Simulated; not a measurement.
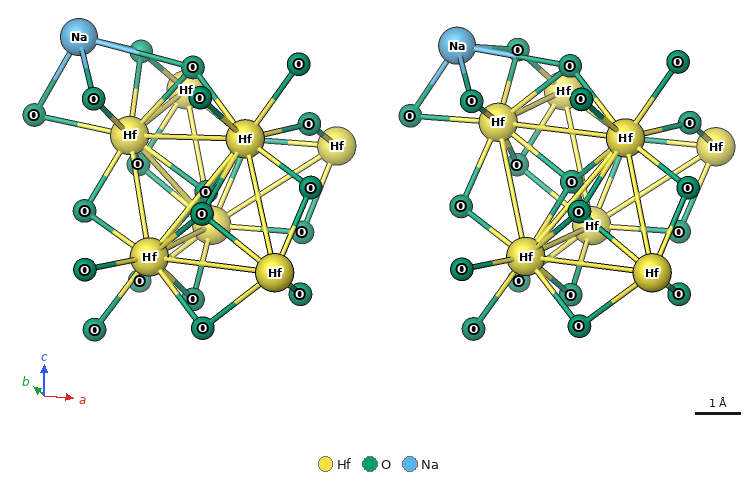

Two geometries of a defect cell of composition Hf32O64Na (cell charge −1), drawn at one scale. One is the start of a relaxation, the other its converged end. Style: ball-and-stick. Shown: the atoms within 4.2 Å of the atom that moves most (axes of the cell of the calculation (origin shifted)), slightly off an axis.

Method: DFT, PBEsol, PAW, plane waves. Settings: plane-wave cutoff 420 eV; k-point mesh 1 × 1 × 1; mesh shifted by (0.25, 0.25, 0.25); no spin polarisation; atoms relaxed in a fixed cell; force threshold 0.03 eV/Å; at most 80 steps.

Q: Which geometry has the lower energy?

A: The left one is the relaxed one. The largest move is that of an O atom, 0.37 Å roughly along [3 0 −2]. Largest moves by element: O 0.37 Å, Hf 0.36 Å, Na 0.27 Å. The lattice vectors keep their values. Among the contacts that change: Hf–Na 1.949 → 2.492 Å, Hf–Hf 3.505 → 3.177 Å, Hf–Hf 3.379 → 3.108 Å, Hf–Hf 3.412 → 3.167 Å. Among the angles between lasting bonds that change: Hf–O–Hf 133.3° → 147.5°, Hf–O–Hf 101.3° → 90.0°, Hf–O–Hf 106.0° → 95.9°. The energy falls by 3.526 eV per cell of the calculation in 13 geometry steps. Largest force component: 7.6 eV/Å at the start, 0.022 eV/Å at the end.

Limits of the set-up: the cell is charged, on a uniform background, and energies carry no finite-size correction.

The PBEsol relaxation behind this (97 atoms in its input) took 20 s (wall time) on one NVIDIA GB200 GPU, with 8 threads of Arm Neoverse V2. The command was `dft run in.yaml --threads 8 --pin off --max-ram 118750MiB --runs-dir r --events-out ev --progress --plain --backend cuda --devices 0, --max-vram 170GiB`. The host was shared, so the time is rough. The program was a development build.
